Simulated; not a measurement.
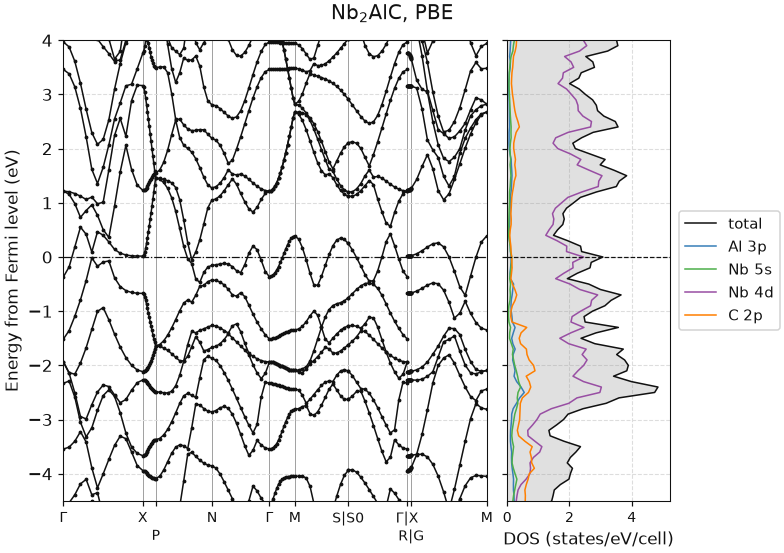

Band structure and density of states. Energies are counted from the Fermi level. The partial curves are projected on Löwdin-orthogonalised atomic shells.

What lattice type does the k path imply?

A body-centred tetragonal lattice: the path Γ–X–P–N–Γ–M–S|S0–Γ|X–R|G–M runs through the special points of its Brillouin zone.

Structure: Nb2AlC, space group I4/mmm, 4 atoms in the cell.

Computed with an electronic-structure code: DFT PBE, scalar-relativistic, plane waves, PAW, no spin polarisation, 22×22×22 k mesh, 420 eV cutoff.

Metal, semiconductor or insulator?

A metal: bands cross the Fermi level along this path.

What carries the states at the Fermi level?

By projected weight, the states within 0.3 eV of the Fermi level are Nb 4d (85 %).

Which levels at M lie nearest to the Fermi level?

At M the nearest levels lie 1.35 eV below and 0.39 eV above the Fermi level.

Where is the tallest peak in the window, and which states make it?

The tallest peak in the window is at −2.4 eV; by projected weight it is Nb 4d (65 %) and C 2p (15 %).

The structure is an invented one, so it need not be a known or stable phase.

Time and hardware: the PBE single point behind this (4 atoms in its input) took 1.8 min of wall time on one thread of Intel Xeon 6975P-C (Granite Rapids), with a peak memory of 1.7 GiB. The host was shared with other jobs. The program was a development build.
